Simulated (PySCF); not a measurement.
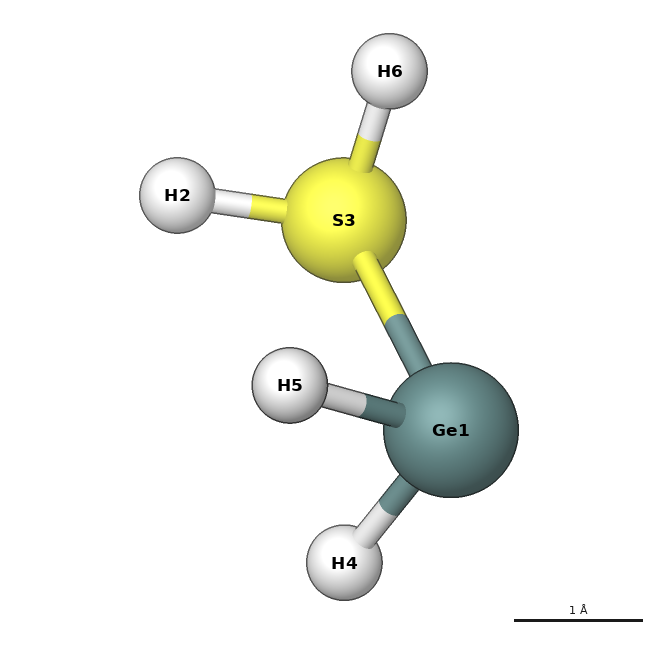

The geometry was computed by an optimisation with PBE0-D4/def2-TZVP. No frequency run is at hand to confirm it as a minimum.

List the bonds and their lengths.

```
  bond  length (Å)
Ge1–S3       2.509
Ge1–H4       1.594
Ge1–H5       1.593
 H2–S3       1.345
 S3–H6       1.344
```

Cost: the PBE0-D4/def2-TZVP run behind this (6 atoms in its input) needed 2.6 min of wall time on 4 threads of Arm Neoverse N1. The host was shared with other jobs.
